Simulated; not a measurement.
# Single-point calculation, with input and output: LuPb2

- system: LuPb2 (I4/mmm, 3 atoms in the cell)
- method: DFT PBEsol, scalar-relativistic, plane waves, PAW, no spin polarisation

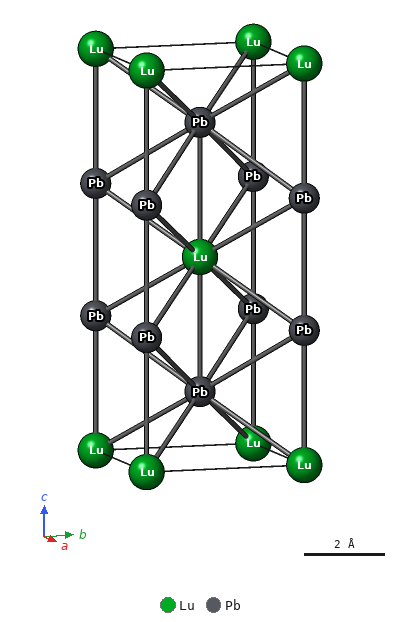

The structure as given in the input (ball-and-stick view of the cell 2 times as large as that of the calculation, set on its symmetry axes, seen slightly off an axis). An atom can appear more than once, as a periodic image. Near neighbours in the periodic cell (some may lie outside the picture): Lu has 10 Pb at 3.41 to 3.44 Å; Pb has 5 Lu at 3.41 to 3.44 Å and 5 Pb at 3.38 to 3.44 Å.

The input:
```yaml
crystal:
  lattice:
    - [-2.0956376083, 2.0956376083, 5.1291619332]
    - [2.0956376083, -2.0956376083, 5.1291619332]
    - [2.0956376083, 2.0956376083, -5.1291619332]
  atoms:
    - { symbol: Lu, position: [0.0, 0.0, 0.0] }
    - { symbol: Pb, position: [0.3353, 0.3353, 0.0] }
    - { symbol: Pb, position: [0.6647, 0.6647, 0.0] }
basis:
  ecutwfc: 420
  ecutrho_ratio: 4
kpoints:
  mp_grid: { grid: [12, 12, 12] }
hamiltonian:
  xc: pbesol
scf:
  occupations: { method: gaussian, width: 0.05 }
output:
  forces: true
  stress: true
  eigenvalues: true
```

Run on 4 threads of Arm Neoverse V1, 24 GiB of memory available, shared host.

Launched with:
```bash
dft run input.yaml --threads 4 --pin off --max-ram 9216MiB --backend cpu --events-out ev --progress --plain --runs-dir out
```

What the program printed:
```
Engine: dft, aarch64-unknown-linux-gnu
Pseudopotentials: kind: paw
Pseudopotential: Lu, paw, valence charge 25, recommended cutoff 420 eV (normal), Lu.paw
Pseudopotential: Pb, paw, valence charge 14, recommended cutoff 420 eV (normal), Pb.paw
Functional definition: PBEsol
  exchange = pbesol_x
  correlation = pbesol_c
Crystal: 3 atoms, lattice volume = 90.103 Å³
Basis set: ecut = 420 eV, 1693 PW (Γ), exchange–correlation on 80×80×80 points (8 copies of the dense FFT grid, shifted against one another)
Bands: 32, of which v1, the nominal top of the filled ones, is band 27 counted from 1 (26 counted from 0)
Symmetry: 16 space group operations
Space group: I4/mmm (ITA 139), of the structure as read, at distance tolerance 4.5e-5 Å
k-points: 163 of 1728
Non-local potential: Lu, projectors of the file, l = 0: 3, l = 1: 2, l = 2: 2, l = 3: 3
Non-local potential: Pb, projectors of the file, l = 0: 2, l = 1: 2, l = 2: 2, l = 3: 2
PAW form: soft (Blöchl's): semilocal exchange-correlation on the pseudo side does not see the compensation charge
PAW frozen core: Lu, regenerated for the run's functional, and the local potential with it (the file was generated under x = pbe(κ = 0.804, μ = 0.2195149727645171), c = pbe(β = 0.06672455060314922))
PAW frozen core: Pb, regenerated for the run's functional, and the local potential with it (the file was generated under x = pbe(κ = 0.804, μ = 0.2195149727645171), c = pbe(β = 0.06672455060314922))
PAW one-centre angular grid: Lu, 590 points (default); XC on 64 Gauss nodes
PAW one-centre angular grid: Pb, 590 points (default); XC on 64 Gauss nodes
Initial density: superposition of atomic densities (neutral atoms: chi_scale 0, normalization atom), corrected by the library's trained network
Initial wavefunctions: pseudopotential atomic-orbital guess
Functional: x = pbesol(κ = 0.804, μ = 0.12345679012345678), c = pbesol(β = 0.046)
SCF iter   1: F=—  HF=-38121.668023 eV  |F-HF|=—  |Δ(HF+E_count)|=         —  Δρ=2.92e-3  dr2=1.85e-2  ethr=1.77e-3  ⟨swp⟩=6.8  Hψ=23423  notcnv=0
preconditioner: auto → Kerker (q_TF=auto, 2.497 Å⁻¹)  [metal: Δε(μ)=0.009 eV  Ē_g=14.461 eV  σ=0.050 eV  W_gap=0.10  n_scr=32 (ndim 8)  ℏωp=27.9 eV  f_vac=0.000  D(μ)=3.01/eV (n_scr^D=32)]
SCF iter   2: F=—  HF=-38121.662175 eV  |F-HF|=—  |Δ(HF+E_count)|=   5.85e-3  Δρ=1.81e-3  dr2=8.65e-3  ethr=3.50e-5  ⟨swp⟩=2.8  Hψ=11658  notcnv=0  defer=72
SCF iter   3: F=—  HF=-38121.662925 eV  |F-HF|=—  |Δ(HF+E_count)|=   7.50e-4  Δρ=1.65e-3  dr2=1.86e-3  ethr=1.63e-5  ⟨swp⟩=3.0  Hψ=11525  notcnv=0  defer=77
SCF iter   4: F=—  HF=-38121.660013 eV  |F-HF|=—  |Δ(HF+E_count)|=   2.91e-3  Δρ=5.10e-4  dr2=3.54e-4  ethr=3.51e-6  ⟨swp⟩=3.0  Hψ=12514  notcnv=0  defer=150
SCF iter   5: F=—  HF=-38121.659957 eV  |F-HF|=—  |Δ(HF+E_count)|=   5.55e-5  Δρ=1.27e-4  dr2=3.44e-5  ethr=6.68e-7  ⟨swp⟩=2.5  Hψ=9514  notcnv=0  defer=150
SCF iter   6: F=—  HF=-38121.659928 eV  |F-HF|=—  |Δ(HF+E_count)|=   2.97e-5  Δρ=6.29e-5  dr2=7.39e-6  ethr=6.48e-8  ⟨swp⟩=2.4  Hψ=10064  notcnv=0  defer=150
SCF iter   7: F=—  HF=-38121.659916 eV  |F-HF|=—  |Δ(HF+E_count)|=   1.16e-5  Δρ=1.57e-5  dr2=2.84e-7  ethr=1.39e-8  ⟨swp⟩=3.0  Hψ=10940  notcnv=0  defer=150
SCF iter   8: F=—  HF=-38121.659916 eV  |F-HF|=—  |Δ(HF+E_count)|=   3.57e-8  Δρ=7.61e-6  dr2=3.48e-8  ethr=1.89e-10  ⟨swp⟩=11.9  Hψ=37729  notcnv=0
SCF iter   9: F=—  HF=-38121.659916 eV  |F-HF|=—  |Δ(HF+E_count)|=   3.76e-8  Δρ=2.53e-6  dr2=5.19e-9  ethr=6.56e-11  ⟨swp⟩=5.6  Hψ=20728  notcnv=0
SCF iter  10: F=-38121.659916 eV  HF=-38121.659916 eV  |F-HF|=2.18e-11  |Δ(HF+E_count)|=   3.83e-8  Δρ=4.97e-7  dr2=1.32e-10  ethr=9.79e-12  ⟨swp⟩=6.0  Hψ=23531  notcnv=0
SCF 1 converged in 10 iterations: F = -38121.659916 eV  dr2 = 1.32e-10
  greatest PAW one-centre occupation: 0.998 electrons in one spin orbital (limit 2), on the Lu atom at site 0 (counted from 0), in its partial waves of l = 0
```

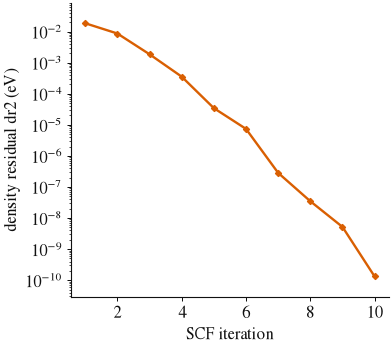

Convergence of the self-consistent field: density residual dr2 against the SCF iteration. The residual falls at every step.

```
SCF converged after 10 iterations
Free energy (F): -38121.659916 eV
Harris-Foulkes:  -38121.659916 eV  (|F-HF|=2.18e-11)
Internal energy: -38121.655924 eV  (E = F + TS)
E sigma→0 (E₀):  -38121.657920 eV
Entropy (-TS):   -0.003992 eV (-1.331 meV/atom)
Fermi energy:    11.536688 eV
--- Per-component energies (eV) ---
  E_band       = -123.405396
  E_kinetic    = 994.744034
  E_local      = -9354.977769  (includes V_loc(G=0)·N_el)
  E_nonlocal   = 1286.110790
  E_hartree    = 3898.703650
  E_xc         = -651.841230
  E_vxc        = -519.810733  (∫ρ·V_xc dr)
  E_paw        = -27770.231148  (= ΣΔE_a)
  E_vpaw       = -326.878923  (= ΣTr[D̂ρ^β])
  E_aug_tail   = 0.000115  (compensation charges beyond the density's cutoff)
  E_ewald      = -6525.480766
  E_core_change = 1.316401  (= ΣΔE_core)
  E_smearing   = -0.003992  (= −TS)
  E_closure    = -0.000000  (closes the sum)
  Σ components = -38121.659916   (vs F -38121.659916, Δ=0.00e0)
--- Forces (eV/Å), atoms counted from 1 ---
  atom   1  Lu    -0.00000000    -0.00000000    -0.00000000
  atom   2  Pb     0.00000000    -0.00000000     0.04267733
  atom   3  Pb     0.00000000    -0.00000000    -0.04267733
  max |Σ_I F_I| component: 1.25e-16 eV/Å
--- Stress (GPa, compression-positive) ---
       -4.564657       0.000000      -0.000000
        0.000000      -4.564657      -0.000000
        0.000000       0.000000      -3.669749
  P = ⅓ Tr σ = -4.2664 GPa (-42.664 kbar)
--- Band table (eV; the first three rows and the last of 163) ---
  k-point 0: bands = ["-45.4869", "-16.1355", "-16.1001", "-16.1001", "-5.0386", "-5.0174", "-4.9947", "-4.9642", "-4.9642", "-4.9276", "-4.9007", "-4.9007", "-4.8768", "-4.8138", "0.8866", "5.3155", "5.7867", "5.7891", "5.7891", "5.7930", "5.7942", "5.7942", "5.9101", "8.4731", "11.1212", "11.1212", "11.9068", "12.8093", "13.9492", "14.2609", "14.2609", "14.3843"]
  k-point 1: bands = ["-45.4868", "-16.1350", "-16.1023", "-16.1021", "-5.0453", "-5.0116", "-4.9984", "-4.9727", "-4.9622", "-4.9173", "-4.9071", "-4.8995", "-4.8698", "-4.8109", "1.0054", "5.2539", "5.7871", "5.7884", "5.7895", "5.7919", "5.7936", "5.7937", "5.8846", "8.5993", "10.8466", "11.1022", "11.7841", "12.4654", "13.0039", "14.2366", "14.4665", "15.4900"]
  k-point 2: bands = ["-45.4866", "-16.1339", "-16.1081", "-16.1076", "-5.0665", "-5.0003", "-5.0001", "-4.9828", "-4.9521", "-4.9152", "-4.9026", "-4.9013", "-4.8601", "-4.8025", "1.3508", "5.0770", "5.7872", "5.7884", "5.7889", "5.7902", "5.7922", "5.7928", "5.8487", "8.9004", "10.2244", "11.0240", "11.0541", "11.5382", "13.5893", "14.1877", "14.9046", "15.7681"]
  k-point 162: bands = ["-45.4869", "-16.1371", "-16.1000", "-16.1000", "-5.1102", "-5.0292", "-5.0289", "-5.0270", "-5.0270", "-4.8655", "-4.8369", "-4.8369", "-4.8234", "-4.8165", "1.8625", "3.1315", "5.7793", "5.7870", "5.7901", "5.7901", "5.7904", "5.7904", "5.7932", "10.0575", "11.3879", "11.3879", "11.7901", "13.3186", "13.3186", "13.4944", "14.3365", "14.3781"]
```

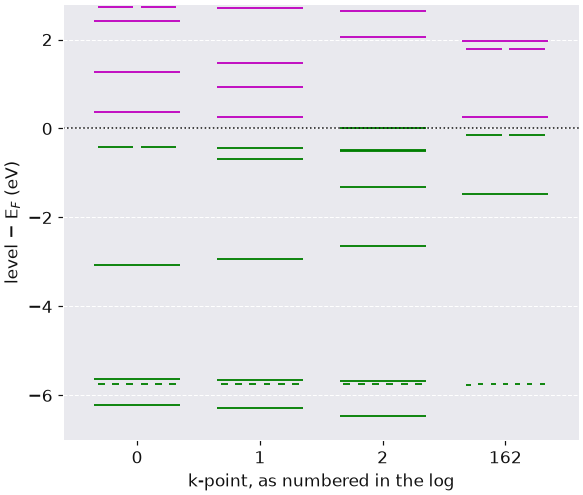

Kohn–Sham levels near the Fermi level (dotted) at the few k-points that the log prints; levels within 0.02 eV of each other stand side by side. The system is metallic on the full mesh.

Summary:

- outcome: converged
- space group (tolerance 0.01 Å): I4/mmm (139)
- electrons treated: 53
- free energy: −38121.6599 eV
- Fermi energy: 11.537 eV
- gap on the k-point mesh: none (metallic)
- pressure: −4.27 GPa
- largest force (length of the vector): 0.043 eV/Å
- wall time: 11 s (CPU time 43 s)
- peak memory: 0.66 GiB

Remarks:

Spin–orbit coupling is left out, which matters for Pb.
